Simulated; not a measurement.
# Geometry relaxation, with input and output: BH$_{2}$

System: BH$_{2}$, multiplicity 2.
Method: PBE0/def2-SVP, UKS.

Figures and captions count atoms from 1; the log counts them from 0 in places.

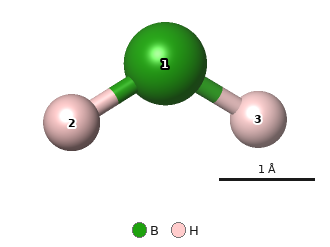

Figure 1. The structure as given in the input (ball-and-stick view, seen at a tilt; atoms are numbered from 1 in the order of the input). Bond lengths as drawn: B–H 1.20 to 1.21 Å.

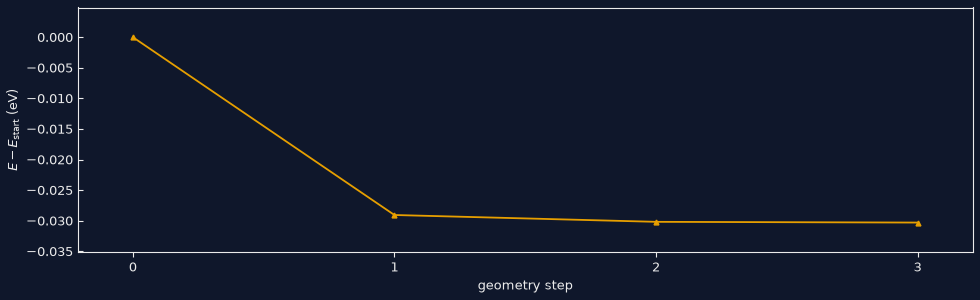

Figure 2. Progress of the relaxation, step by step (the first geometry is step 0 here and step 1 in the log).

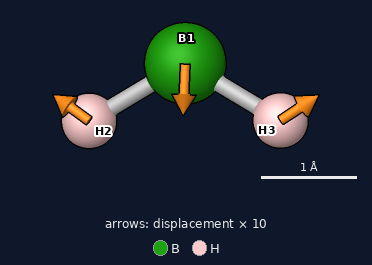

Figure 3. The starting structure with the displacements as orange arrows, magnified 10 times (ball-and-stick view, seen at a tilt). The two geometries are laid on each other by the best rigid fit. The energy falls by 0.030 eV in 3 geometry steps. The largest force component goes from 0.44 to 0.004 eV/Å. B1 moves most after the best rigid fit: 0.057 Å. Largest moves by element: B 0.057 Å, H 0.052 Å. Distances before and after: B1–H2 1.210 → 1.205 Å. Among the angles that change: H2–B1–H3 119.9° → 129.0°. (Atoms are counted from 1 in the order of the input.)

The input that produced these results follows, with the program's output.

**Input**
```yaml
crystal:
  periodic: [false, false, false]
  atoms:
    - symbol: B
      position_ang: [-0.310800, -0.370100, -0.091600]
    - symbol: H
      position_ang: [-0.414800, -1.107400, 0.862500]
    - symbol: H
      position_ang: [-0.964100, -0.573100, -1.081900]
basis:
  gaussian:
    orbitals: def2-SVP
magnetization:
  spin_polarized: true
  initial_magnetization: 1
hamiltonian:
  xc: {name: PBE0}
relax: {}
```

Command:
```bash
dft run input.yaml --threads 1 --pin off --max-ram 3480MiB --events-out events.jsonl --progress --plain --runs-dir runs
```

**What the program printed**
```
The last accepted step is kept in runs//last_step.txt (removed where the run ends without a failure and the disk answers)
Functional definition: PBE0
  name "PBE0"
  parameter a = 0.25
  parameter kappa = 0.804
  parameter beta = 0.06672455060314922
  exchange = (1 - a)*pbe_x(kappa = kappa, mu = beta*pi^2/3) + a*exact_x
  correlation = pbe_c(beta = beta)
271 factors; integrals over basis functions are off by at most 4.4e-4 eV
mean field evaluation 1: about -703.5301 eV, gradient 5.5e0 eV
mean field evaluation 2: about -703.7706 eV, gradient 1.7e0 eV
mean field evaluation 4: about -703.7985 eV, gradient 9.6e-2 eV
mean field evaluation 8: about -703.7971 eV, gradient 8.1e-4 eV
mean field evaluation 16: about -703.7971 eV, gradient 1.2e-5 eV
mean field -703.79714533 eV, -25.8640680401 hartree, gradient 1.2e-5 eV, S^2 0.751221; 1 other end points of the search recorded, 0 dependent functions left out
the calculation of the forces begins
reference -703.79716568 eV, -25.8640687878 hartree; 4, 3 occupied and 20, 21 virtual orbitals, 271 factors
relax step   1: F+E_penalty+E_count = -703.79714533 eV  Δ(F+E_penalty+E_count) = +0.000e0 eV  max|allowed force component| = 4.411e-1 eV/Å  Δτ_max = 0.0000 Å  (28 SCF iters, accepted)
these checks for a lower state are left out or cut short: starts, cluster_reference, orbital_swaps, neighbouring_geometries, increment
271 factors; integrals over basis functions are off by at most 4.7e-4 eV
mean field -703.82620940 eV, -25.8651361251 hartree, gradient 5.6e-5 eV, S^2 0.751365; 0 other end points of the search recorded, 0 dependent functions left out
the calculation of the forces begins
reference -703.82622911 eV, -25.8651368492 hartree; 4, 3 occupied and 20, 21 virtual orbitals, 271 factors
relax step   2: F+E_penalty+E_count = -703.82620940 eV  Δ(F+E_penalty+E_count) = -2.906e-2 eV  max|allowed force component| = 1.446e-1 eV/Å  Δτ_max = 0.0498 Å  (23 SCF iters, accepted)
these checks for a lower state are left out or cut short: starts, cluster_reference, orbital_swaps, neighbouring_geometries, increment
271 factors; integrals over basis functions are off by at most 4.6e-4 eV
mean field -703.82732567 eV, -25.8651771469 hartree, gradient 6.3e-6 eV, S^2 0.751393; 0 other end points of the search recorded, 0 dependent functions left out
the calculation of the forces begins
reference -703.82734529 eV, -25.8651778680 hartree; 4, 3 occupied and 20, 21 virtual orbitals, 271 factors
relax step   3: F+E_penalty+E_count = -703.82732567 eV  Δ(F+E_penalty+E_count) = -1.116e-3 eV  max|allowed force component| = 4.207e-2 eV/Å  Δτ_max = 0.0071 Å  (23 SCF iters, accepted)
these checks for a lower state are left out or cut short: starts, cluster_reference, orbital_swaps, neighbouring_geometries, increment
271 factors; integrals over basis functions are off by at most 4.6e-4 eV
mean field evaluation 32: about -703.8274 eV, gradient 3.4e-5 eV
mean field -703.82744432 eV, -25.8651815074 hartree, gradient 5.4e-5 eV, S^2 0.751399; 0 other end points of the search recorded, 0 dependent functions left out
the calculation of the forces begins
reference -703.82746393 eV, -25.8651822281 hartree; 4, 3 occupied and 20, 21 virtual orbitals, 271 factors
relax step   4: F+E_penalty+E_count = -703.82744432 eV  Δ(F+E_penalty+E_count) = -1.187e-4 eV  max|allowed force component| = 4.037e-3 eV/Å  Δτ_max = 0.0017 Å  (20 SCF iters, accepted)
271 factors; integrals over basis functions are off by at most 4.6e-4 eV
mean field -703.82744432 eV, -25.8651815074 hartree, gradient 5.4e-5 eV, S^2 0.751399; 2 other end points of the search recorded, 0 dependent functions left out
the calculation of the forces begins
reference -703.82746393 eV, -25.8651822281 hartree; 4, 3 occupied and 20, 21 virtual orbitals, 271 factors
Total energy: -703.82746393 eV, -25.8651822281 hartree
Atom 0 at    -0.345806    -0.414741    -0.091419 Å, force     0.000523     0.000714    -0.000077 eV/Å
Atom 1 at    -0.385835    -1.095452     0.901759 Å, force     0.000852    -0.001475     0.004037 eV/Å
Atom 2 at    -0.958060    -0.540407    -1.121340 Å, force    -0.001375     0.000762    -0.003960 eV/Å
Dipole moment:    -0.066355    -0.082031    -0.003736 e Å
```

**Trajectory as extended XYZ (Å, eV, eV/Å), 4 frames, from step=1 to step=4**
```
3
Properties=species:S:1:pos:R:3:forces:R:3 step=1 energy=-703.79715
B    -0.3108   -0.3701   -0.0916   -0.2910  -0.4411   0.1120
H    -0.4148   -1.1074    0.8625    0.2233   0.1999   0.1328
H    -0.9641   -0.5731   -1.0819    0.0676   0.2412  -0.2447
3
Properties=species:S:1:pos:R:3:forces:R:3 step=2 energy=-703.82621
B    -0.3404   -0.4078   -0.0916   -0.1018  -0.1446   0.0237
H    -0.3884   -1.0992    0.9025    0.0275   0.1059  -0.1119
H    -0.9609   -0.5436   -1.1219    0.0744   0.0387   0.0881
3
Properties=species:S:1:pos:R:3:forces:R:3 step=3 energy=-703.82733
B    -0.3448   -0.4134   -0.0914   -0.0308  -0.0414   0.0036
H    -0.3860   -1.0965    0.9031    0.0048   0.0328  -0.0421
H    -0.9589   -0.5407   -1.1226    0.0259   0.0086   0.0385
3
Properties=species:S:1:pos:R:3:forces:R:3 step=4 energy=-703.82744
B    -0.3458   -0.4147   -0.0914    0.0005   0.0007  -0.0001
H    -0.3858   -1.0955    0.9018    0.0009  -0.0015   0.0040
H    -0.9581   -0.5404   -1.1213   -0.0014   0.0008  -0.0040
```

**Key numbers**

```json
{"quantity": "outcome", "value": "converged"}
{"quantity": "total energy", "value": "−25.865182 hartree"}
{"quantity": "basis functions", "value": "24"}
{"quantity": "largest force", "value": "0.004 eV/Å"}
{"quantity": "⟨S²⟩", "value": "0.751"}
{"quantity": "SCF solution under orbital rotations", "value": "stable"}
{"quantity": "dipole moment", "value": "0.51 D"}
{"quantity": "hardware", "value": "1 thread of AMD EPYC (Zen 5), 176 GiB of memory available, shared host"}
{"quantity": "wall time", "value": "0.9 s"}
{"quantity": "peak memory", "value": "0.094 GiB"}
```
